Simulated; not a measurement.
Single-point calculation of Be2Ir

Be2Ir (3 atoms in the cell), computed with DFT, LDA, plane waves, PAW, no spin polarisation.

The structure was built on a prototype by a generator; it need not be a known phase. Figures and captions count atoms from 1; the log counts them from 0 in places.

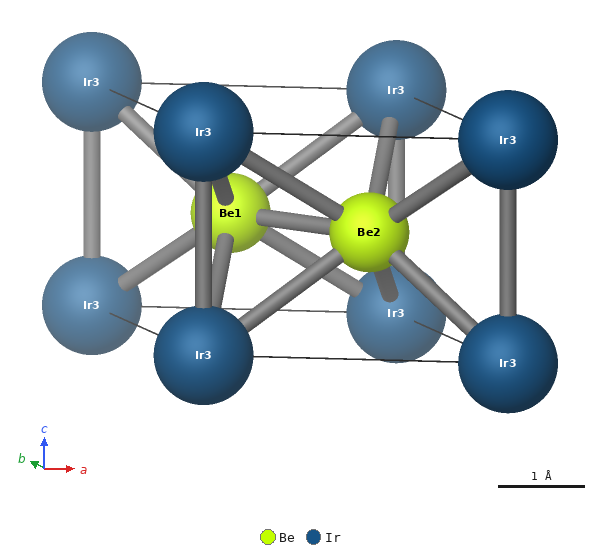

**Figure 1.** The input geometry (ball-and-stick view of the cell of the calculation, seen slightly off an axis; atoms are numbered from 1 in the order of the input).

## Summary

```csv
quantity,value
outcome,converged
space group (tolerance 0.01 Å),P6/mmm (191)
electrons treated,21
free energy,−11841.3006 eV
Fermi energy,15.602 eV
gap on the k-point mesh,none (metallic)
pressure,−9.69 GPa
largest force (length of the vector),under 0.001 eV/Å
hardware,"1 thread of Intel Xeon (Sapphire Rapids), 192 GiB of memory available, shared host"
wall time,6.7 s
peak memory,0.43 GiB
```

Settings chosen away from the usual ones: kpoints.mp_grid.grid set to [15, 15, 22] (from [12, 12, 18]); hamiltonian.xc set to lda (from pbe). Spin–orbit coupling is left out, which matters for Ir. The cell is under a tension of 9.7 GPa at this level, so it is not at its equilibrium volume.

## Input file
```yaml
crystal:
  lattice:
    - [3.6213868237, 0.0, 0.0]
    - [-1.8106934118, 3.1362129862, 0.0]
    - [0.0, 0.0, 2.6656536914]
  atoms:
    - { symbol: Be, position: [0.3333333333, 0.6666666667, 0.5] }
    - { symbol: Be, position: [0.6666666667, 0.3333333333, 0.5] }
    - { symbol: Ir, position: [0.0, 0.0, 0.0] }
basis:
  ecutwfc: 420
kpoints:
  mp_grid: { grid: [15, 15, 22] }
hamiltonian:
  xc: lda
scf:
  occupations: { method: gaussian, width: 0.1 }
output:
  forces: true
  eigenvalues: true
  stress: true
```

Command:
```bash
dft run input.yaml --threads 1 --pin off --max-ram 2560MiB --backend cpu --events-out ev --progress --plain --runs-dir out
```

## Output
```
Engine: dft, x86_64-unknown-linux-gnu
Pseudopotentials: kind: paw
Pseudopotential: Be, paw, valence charge 2, recommended cutoff 420 eV (normal), Be.paw
Pseudopotential: Ir, paw, valence charge 17, recommended cutoff 420 eV (normal), Ir.paw
Functional definition: SPW92
  exchange = slater_x
  correlation = pw_c
Crystal: 3 atoms, lattice volume = 30.275 Å³
Basis set: ecut = 420 eV, 597 PW (Γ)
Bands: 15, of which v1, the nominal top of the filled ones, is band 11 counted from 1 (10 counted from 0)
Symmetry: 24 space group operations
Space group: P6/mmm (ITA 191), of the structure as read, at distance tolerance 3.1e-5 Å
k-points: 324 of 4950
Non-local potential: Be, projectors of the file, l = 0: 2, l = 1: 2, l = 2: 1
Non-local potential: Ir, projectors of the file, l = 0: 3, l = 1: 2, l = 2: 2, l = 3: 1
PAW form: soft (Blöchl's): semilocal exchange-correlation on the pseudo side does not see the compensation charge
PAW frozen core: Be, regenerated for the run's functional, and the local potential with it (the file was generated under x = pbe(κ = 0.804, μ = 0.2195149727645171), c = pbe(β = 0.06672455060314922))
PAW frozen core: Ir, regenerated for the run's functional, and the local potential with it (the file was generated under x = pbe(κ = 0.804, μ = 0.2195149727645171), c = pbe(β = 0.06672455060314922))
PAW one-centre angular grid: Be, 110 points (default); XC on 64 Gauss nodes
PAW one-centre angular grid: Ir, 590 points (default); XC on 64 Gauss nodes
Initial density: superposition of atomic densities (neutral atoms: chi_scale 0, normalization atom), corrected by the library's trained network
Initial wavefunctions: pseudopotential atomic-orbital guess
Functional: x = slater, c = lda
SCF iter   1: F=—  HF=-11841.303764 eV  |F-HF|=—  |Δ(HF+E_count)|=         —  Δρ=6.98e-3  dr2=1.45e-2  ethr=1.77e-3  ⟨swp⟩=5.0  Hψ=25504  notcnv=0
preconditioner: auto → none  [metal: Δε(μ)=0.021 eV  Ē_g=9.350 eV  σ=0.100 eV  W_gap=0.12  n_scr=8 (ndim 8)  ℏωp=24.3 eV  f_vac=0.000  D(μ)=0.72/eV (n_scr^D=6)  sad-step TF]
SCF iter   2: F=—  HF=-11841.301945 eV  |F-HF|=—  |Δ(HF+E_count)|=   1.82e-3  Δρ=4.20e-3  dr2=5.91e-3  ethr=6.91e-5  ⟨swp⟩=1.0  Hψ=7452  notcnv=0
SCF iter   3: F=—  HF=-11841.300594 eV  |F-HF|=—  |Δ(HF+E_count)|=   1.35e-3  Δρ=3.73e-4  dr2=4.37e-5  ethr=2.82e-5  ⟨swp⟩=2.4  Hψ=6566  notcnv=0
SCF iter   4: F=—  HF=-11841.300584 eV  |F-HF|=—  |Δ(HF+E_count)|=   9.92e-6  Δρ=9.04e-5  dr2=4.20e-6  ethr=2.08e-7  ⟨swp⟩=2.1  Hψ=6456  notcnv=0
iter 5 did not close the SCF: its close was put off for the readings that it lacked (scf_convergence_deferred on its scf_iter line)
SCF iter   5: F=-11841.300583 eV  HF=-11841.300583 eV  |F-HF|=5.60e-8  |Δ(HF+E_count)|=   8.64e-7  Δρ=1.59e-5  dr2=7.29e-8  ethr=2.00e-8  ⟨swp⟩=2.3  Hψ=6572  notcnv=0
SCF iter   6: F=-11841.300583 eV  HF=-11841.300583 eV  |F-HF|=4.17e-9  |Δ(HF+E_count)|=   2.58e-8  Δρ=3.57e-6  dr2=5.01e-9  ethr=3.47e-10  ⟨swp⟩=3.6  Hψ=19294  notcnv=0
SCF 1 converged in 6 iterations: F = -11841.300583 eV  dr2 = 5.01e-9
  greatest PAW one-centre occupation: 1.000 electrons in one spin orbital (limit 2), on the Ir atom at site 2 (counted from 0), in its partial waves of l = 0
```

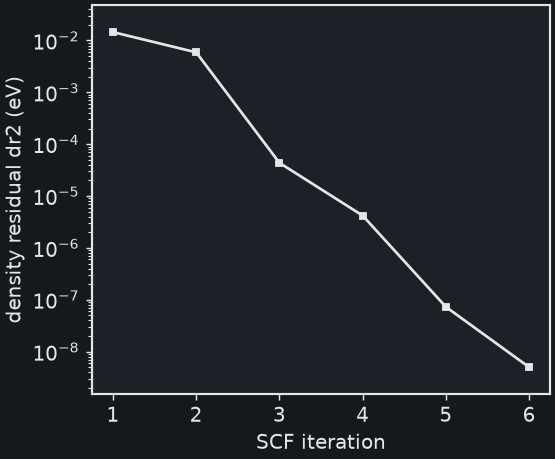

**Figure 2.** Convergence of the self-consistent field: density residual dr2 against the SCF iteration. The residual falls at every step.

```
SCF converged after 6 iterations
Free energy (F): -11841.300583 eV
Harris-Foulkes:  -11841.300583 eV  (|F-HF|=4.17e-9)
Internal energy: -11841.296930 eV  (E = F + TS)
E sigma→0 (E₀):  -11841.298756 eV
Entropy (-TS):   -0.003653 eV (-1.218 meV/atom)
Fermi energy:    15.601723 eV
--- Per-component energies (eV) ---
  E_band       = -203.518707
  E_kinetic    = 666.031366
  E_local      = -1763.583804  (includes V_loc(G=0)·N_el)
  E_nonlocal   = 89.456710
  E_hartree    = 694.450219
  E_xc         = -306.370340
  E_vxc        = -342.515866  (∫ρ·V_xc dr)
  E_paw        = -9063.791832  (= ΣΔE_a)
  E_vpaw       = -241.810997  (= ΣTr[D̂ρ^β])
  E_aug_tail   = 0.000042  (compensation charges beyond the density's cutoff)
  E_ewald      = -2157.961468
  E_core_change = 0.472176  (= ΣΔE_core)
  E_smearing   = -0.003653  (= −TS)
  E_closure    = -0.000000  (closes the sum)
  Σ components = -11841.300583   (vs F -11841.300583, Δ=0.00e0)
--- Forces (eV/Å), atoms counted from 1 ---
  atom   1  Be     0.00000000    -0.00000000     0.00000000
  atom   2  Be    -0.00000000     0.00000000     0.00000000
  atom   3  Ir    -0.00000000     0.00000000     0.00000000
  max |Σ_I F_I| component: 4.63e-18 eV/Å
--- Stress (GPa, compression-positive) ---
       -8.848122       0.000000       0.000000
       -0.000000      -8.848122       0.000000
        0.000000       0.000000     -11.370591
  P = ⅓ Tr σ = -9.6889 GPa (-96.889 kbar)
--- Band table (eV; the first three rows and the last of 324) ---
  k-point 0: bands = ["-76.5516", "-33.3271", "-33.3271", "-33.2561", "4.8767", "10.2819", "10.7574", "10.7574", "14.9975", "14.9975", "19.3838", "19.3838", "21.3786", "21.4961", "21.5219"]
  k-point 1: bands = ["-76.5510", "-33.3260", "-33.3260", "-33.2669", "4.9273", "10.3361", "10.7880", "10.7880", "14.8291", "14.8291", "19.5976", "19.5976", "21.1740", "21.4660", "21.4660"]
  k-point 2: bands = ["-76.5493", "-33.3229", "-33.3229", "-33.2982", "5.0763", "10.4947", "10.8790", "10.8790", "14.4048", "14.4048", "20.1582", "20.1582", "20.6361", "21.2998", "21.2998"]
  k-point 323: bands = ["-76.5221", "-33.7692", "-33.2894", "-33.2894", "9.1528", "9.1528", "11.8626", "11.8626", "13.5593", "14.6106", "17.3511", "17.3511", "20.5608", "20.5608", "20.9123"]
```
